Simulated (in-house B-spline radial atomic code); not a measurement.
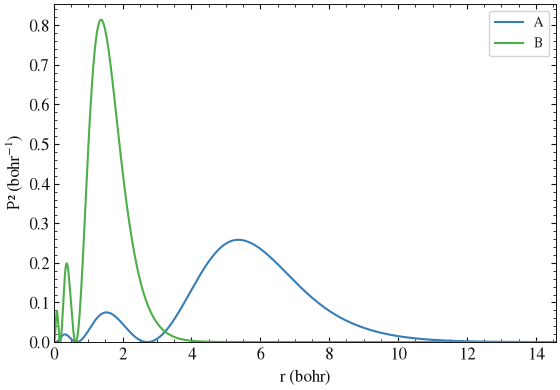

System: the rubidium ion Rb²⁺, configuration [Ar] 3d10 4s2 4p4 5d1 (high spin). The calculation used an in-house B-spline radial code at this level: scalar-relativistic (spin-free one-electron X2C) PBE, spin-polarised, spherical fractional occupations, Fermi nucleus, basis-set limit. Radial functions and radii carry no picture-change correction.

The plot shows the radial probability densities P² of 4p up and 5d up.

Q: Which curve belongs to which orbital?

Answer: A is 5d up; B is 4p up. 4p up: outer maximum at 1.38 bohr, ⟨r⟩ = 1.57 bohr, 2 nodes, eigenvalue −42.2 eV; 5d up: outer maximum at 5.38 bohr, ⟨r⟩ = 5.61 bohr, 2 nodes, eigenvalue −8.17 eV.

The run behind this took 0.38 s on one thread (processor not recorded).
